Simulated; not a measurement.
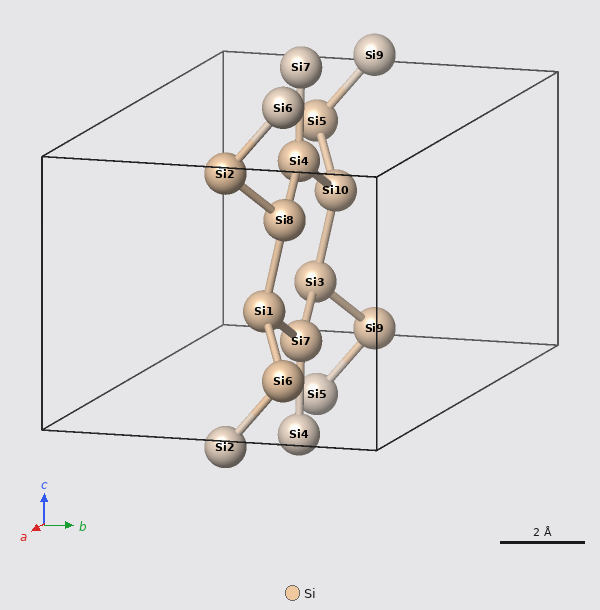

**Figure 1.** The structure as given in the input (ball-and-stick view of the cell of the calculation, with the vacuum cut short, seen slightly off an axis; neighbours outside the cell are drawn fainter; atoms are numbered from 1 in the order of the input). An atom can appear more than once, as a periodic image.

## Single-point calculation of Si

System: Si (10 atoms in the cell).
Method: DFT, PBE, plane waves, PAW, no spin polarisation.

Figures and captions count atoms from 1; the log counts them from 0 in places.

### Input file
```yaml
crystal:
  lattice:
    - [16.7, 0.0, 0.0]
    - [0.0, 9.8, 0.0]
    - [0.0, 0.0, 6.692815112]
  atoms:
    - { symbol: Si, position: [0.6193548251, 0.47369548, 0.3311097119] }
    - { symbol: Si, position: [0.7129264187, 0.4256527537, 0.8733117704] }
    - { symbol: Si, position: [0.3806451749, 0.47369548, 0.3311097119] }
    - { symbol: Si, position: [0.5, 0.4971209259, 0.828800068] }
    - { symbol: Si, position: [0.2870735813, 0.4256527537, 0.8733117704] }
    - { symbol: Si, position: [0.7129264187, 0.5743472463, 0.1266882296] }
    - { symbol: Si, position: [0.5, 0.5028790741, 0.171199932] }
    - { symbol: Si, position: [0.6193548251, 0.52630452, 0.6688902881] }
    - { symbol: Si, position: [0.2870735813, 0.5743472463, 0.1266882296] }
    - { symbol: Si, position: [0.3806451749, 0.52630452, 0.6688902881] }
basis:
  ecutwfc: 420
kpoints:
  mp_grid: { grid: [1, 1, 8] }
hamiltonian:
  xc: pbe
scf:
  occupations: { method: methfessel_paxton, width: 0.01 }
output:
  forces: true
  eigenvalues: true
  stress: true
```

Run on 4 threads of Arm Neoverse V1, 24 GiB of memory available, shared host.

Run as:
```bash
dft run input.yaml --threads 4 --pin off --max-ram 11264MiB --backend cpu --events-out ev --progress --plain --runs-dir out
```

### Log
```
Engine: dft, aarch64-unknown-linux-gnu
Pseudopotentials: kind: paw
Pseudopotential: Si, paw, valence charge 4, recommended cutoff 420 eV (normal), Si.paw
Functional definition: PBE
  parameter kappa = 0.804
  parameter beta = 0.06672455060314922
  exchange = pbe_x(kappa = kappa, mu = beta*pi^2/3)
  correlation = pbe_c(beta = beta)
Crystal: 10 atoms, lattice volume = 1095.346 Å³
Basis set: ecut = 420 eV, 21449 PW (Γ), exchange–correlation on 240×144×90 points (8 copies of the dense FFT grid, shifted against one another)
Bands: 30, of which v1, the nominal top of the filled ones, is band 20 counted from 1 (19 counted from 0)
Symmetry: 4 space group operations
Space group: P2/m (ITA 10), of the structure as read, at distance tolerance 1.0e-4 Å
k-points: 5 of 8
Non-local potential: Si, projectors of the file, l = 0: 2, l = 1: 2, l = 2: 2
PAW form: soft (Blöchl's): semilocal exchange-correlation on the pseudo side does not see the compensation charge
PAW one-centre angular grid: Si, 110 points (default); XC on 64 Gauss nodes
Initial density: superposition of atomic densities (neutral atoms: chi_scale 0, normalization atom), corrected by the library's trained network
Initial wavefunctions: pseudopotential atomic-orbital guess
Functional: x = pbe(κ = 0.804, μ = 0.2195149727645171), c = pbe(β = 0.06672455060314922)
SCF iter   1: F=—  HF=-6347.154250 eV  |F-HF|=—  |Δ(HF+E_count)|=         —  Δρ=2.74e-3  dr2=1.58e-1  ethr=1.77e-3  ⟨swp⟩=9.6  Hψ=966  notcnv=0
preconditioner: auto → Resta (q_TF=auto, 1.571 Å⁻¹)  ε∞=2.3  [insulator: Δε(μ)=0.508 eV  Ē_g=6.258 eV  σ=0.010 eV  W_gap=1.00  n_scr=66 (ndim 8)  ℏωp=7.1 eV  f_vac=0.624  D(μ)=-0.00/eV (n_scr^D=0)  ε∞_Penn≈2.3  vacuum switching on, ρ_ref=2.8e-3 e/Å³]
SCF iter   2: F=—  HF=-6347.132637 eV  |F-HF|=—  |Δ(HF+E_count)|=   2.16e-2  S|Δr|=    0.00e0  Δρ=1.36e-3  dr2=4.40e-2  ethr=3.95e-4  ⟨swp⟩=3.8  Hψ=279  notcnv=0  defer=19
SCF iter   3: F=—  HF=-6347.131076 eV  |F-HF|=—  |Δ(HF+E_count)|=   1.56e-3  S|Δr|=    0.00e0  Δρ=6.97e-4  dr2=2.35e-2  ethr=1.10e-4  ⟨swp⟩=3.0  Hψ=247  notcnv=0  defer=14
automatic band count: iteration 3 solves 29 bands in place of 30: the levels show a gap, and the empty bands left out lie too high to hold charge; the band table lists the bands solved (type scf.n_extra_bands for more)
SCF iter   4: F=—  HF=-6347.128807 eV  |F-HF|=—  |Δ(HF+E_count)|=   2.27e-3  S|Δr|=    0.00e0  Δρ=1.60e-4  dr2=4.60e-4  ethr=5.88e-5  ⟨swp⟩=3.0  Hψ=231  notcnv=0  defer=14
SCF iter   5: F=—  HF=-6347.129015 eV  |F-HF|=—  |Δ(HF+E_count)|=   2.08e-4  S|Δr|=    0.00e0  Δρ=4.33e-5  dr2=3.67e-5  ethr=1.15e-6  ⟨swp⟩=2.0  Hψ=236  notcnv=0  defer=14
SCF iter   6: F=—  HF=-6347.129065 eV  |F-HF|=—  |Δ(HF+E_count)|=   4.97e-5  S|Δr|=    0.00e0  Δρ=1.79e-5  dr2=1.20e-5  ethr=9.18e-8  ⟨swp⟩=2.0  Hψ=214  notcnv=0  defer=14
SCF iter   7: F=—  HF=-6347.129065 eV  |F-HF|=—  |Δ(HF+E_count)|=   1.56e-7  S|Δr|=    0.00e0  Δρ=4.94e-6  dr2=6.57e-7  ethr=2.99e-8  ⟨swp⟩=2.0  Hψ=209  notcnv=0  defer=14
SCF iter   8: F=-6347.129065 eV  HF=-6347.129065 eV  |F-HF|=3.13e-8  |Δ(HF+E_count)|=   1.16e-7  S|Δr|=    0.00e0  Δρ=1.70e-6  dr2=3.73e-8  ethr=2.50e-10  ⟨swp⟩=11.8  Hψ=799  notcnv=0
SCF 1 converged in 8 iterations: F = -6347.129065 eV  dr2 = 3.73e-8
  greatest PAW one-centre occupation: 0.702 electrons in one spin orbital (limit 2), on the Si atom at site 8 (counted from 0), in its partial waves of l = 0
```

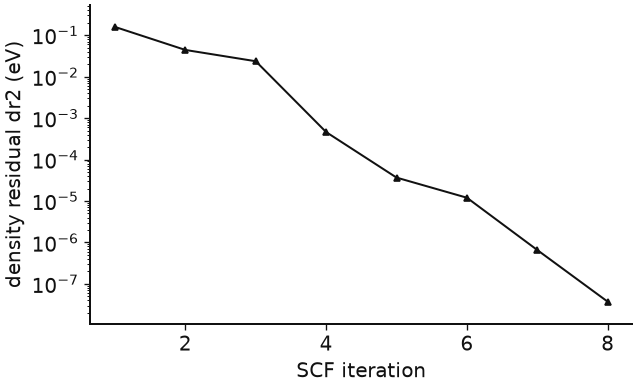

**Figure 2.** Convergence of the self-consistent field: density residual dr2 against the SCF iteration. The residual falls at every step.

```
SCF converged after 8 iterations
Stability not checked: this state was not tested for a lower state beside it, because cold or Methfessel-Paxton smearing, or corrected tetrahedra, fill the levels in a way that the test cannot read (fill_not_monotonic; see scf.lower_state_search)
Free energy (F): -6347.129065 eV
Harris-Foulkes:  -6347.129065 eV  (|F-HF|=3.13e-8)
Internal energy: -6347.129065 eV  (E = F + TS)
E sigma→0 (E₀):  -6347.129065 eV
Fermi energy:    -2.505531 eV
Step filling:    the computed levels leave a gap of 0.4532 eV = 45.3 smearing widths at the electron count; against every level under it full and every level over it empty, smearing changes F+E_penalty+E_count by +9.64e-224 meV and its σ→0 estimate by -2.47e-221 meV
--- Per-component energies (eV) ---
  E_band       = -283.865429
  E_kinetic    = 380.597940
  E_local      = -3323.216829  (includes V_loc(G=0)·N_el)
  E_nonlocal   = 262.971291
  E_hartree    = 1432.768837
  E_xc         = -538.669416
  E_vxc        = -448.443475  (∫ρ·V_xc dr)
  E_paw        = -5124.313002  (= ΣΔE_a)
  E_vpaw       = -21.312142  (= ΣTr[D̂ρ^β])
  E_aug_tail   = 0.000069  (compensation charges beyond the density's cutoff)
  E_ewald      = 562.732046
  E_smearing   = 0.000000  (= −TS)
  E_closure    = -0.000000  (closes the sum)
  Σ components = -6347.129065   (vs F -6347.129065, Δ=0.00e0)
--- Forces (eV/Å), atoms counted from 1 ---
  atom   1  Si     0.00085056     0.00090374     0.00009564
  atom   2  Si     0.00109044    -0.00075132    -0.00170858
  atom   3  Si    -0.00085056     0.00090374     0.00009564
  atom   4  Si    -0.00000000    -0.00037715    -0.00469437
  atom   5  Si    -0.00109044    -0.00075132    -0.00170858
  atom   6  Si     0.00109044     0.00075132     0.00170858
  atom   7  Si     0.00000000     0.00037715     0.00469437
  atom   8  Si     0.00085056    -0.00090374    -0.00009564
  atom   9  Si    -0.00109044     0.00075132     0.00170858
  atom  10  Si    -0.00085056    -0.00090374    -0.00009564
  max |Σ_I F_I| component: 4.74e-19 eV/Å
--- Stress (GPa, compression-positive) ---
        0.003849       0.000000       0.000000
        0.000000       0.010351       0.001623
        0.000000       0.001623       0.001895
  P = ⅓ Tr σ = 0.0054 GPa (0.054 kbar)
--- Band table (eV; the first three rows and the last of 5) ---
  k-point 0: bands = ["-13.3016", "-12.5191", "-11.1485", "-11.0152", "-10.0058", "-9.9598", "-9.5891", "-8.2883", "-6.6936", "-6.4014", "-5.8692", "-5.7414", "-4.6201", "-4.6010", "-4.5193", "-4.2987", "-3.7044", "-3.2749", "-3.1901", "-2.7321", "-2.2048", "-2.1424", "-1.8766", "-1.7328", "-1.0886", "-0.9921", "0.0101", "0.3396", "0.6796"]
  k-point 1: bands = ["-13.2570", "-12.4766", "-11.2666", "-11.1318", "-10.5081", "-9.4511", "-9.2800", "-8.3524", "-6.8163", "-6.2494", "-5.9072", "-5.5895", "-4.7764", "-4.7051", "-4.3333", "-4.3126", "-3.7745", "-3.5073", "-3.0029", "-2.9933", "-2.2178", "-1.9899", "-1.8189", "-1.6943", "-1.2271", "-0.8828", "-0.0903", "0.2263", "0.4548"]
  k-point 2: bands = ["-13.1245", "-12.3508", "-11.7187", "-11.1012", "-10.9962", "-8.9515", "-8.7401", "-8.3925", "-7.0500", "-5.9680", "-5.9258", "-5.3948", "-4.8733", "-4.8526", "-4.4287", "-4.3013", "-3.8722", "-3.6648", "-3.3005", "-2.9418", "-2.2788", "-2.0400", "-1.8144", "-1.3910", "-1.3210", "-0.7768", "-0.2388", "-0.0418", "0.4505"]
  k-point 4: bands = ["-12.7155", "-12.4309", "-11.9688", "-11.6779", "-11.0524", "-8.7800", "-8.3389", "-7.4643", "-7.0336", "-6.9642", "-5.2426", "-5.1354", "-5.1234", "-4.7651", "-4.6922", "-4.4983", "-3.9721", "-3.9105", "-3.3062", "-3.2308", "-2.1318", "-2.0535", "-2.0035", "-1.6664", "-0.7065", "-0.5959", "-0.5508", "-0.2981", "0.3413"]
```

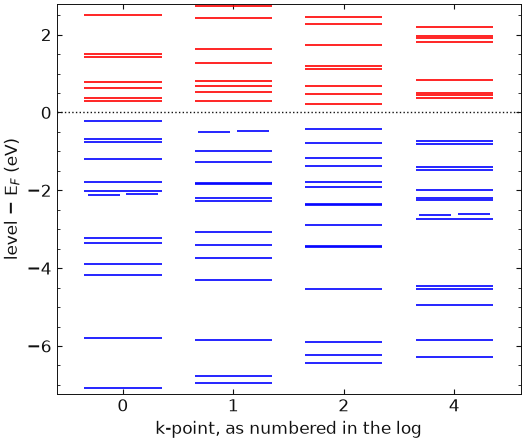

**Figure 3.** Kohn–Sham levels near the Fermi level (dotted) at the few k-points that the log prints; levels within 0.02 eV of each other stand side by side. Among these points the highest filled and lowest empty levels are 0.45 eV apart, which is the gap on the mesh.

### Results in brief

- outcome: converged
- electrons treated: 40
- free energy: −6347.1291 eV
- Fermi energy: −2.506 eV
- gap on the k-point mesh: 0.45 eV
- largest force (length of the vector): 0.005 eV/Å
- wall time: 4.6 s (CPU time 17 s)
- peak memory: 1.5 GiB

### Remarks

Settings chosen away from the usual ones: scf.occupations.method set to methfessel_paxton (from gaussian); scf.occupations.width set to 0.01 (from 0.05).
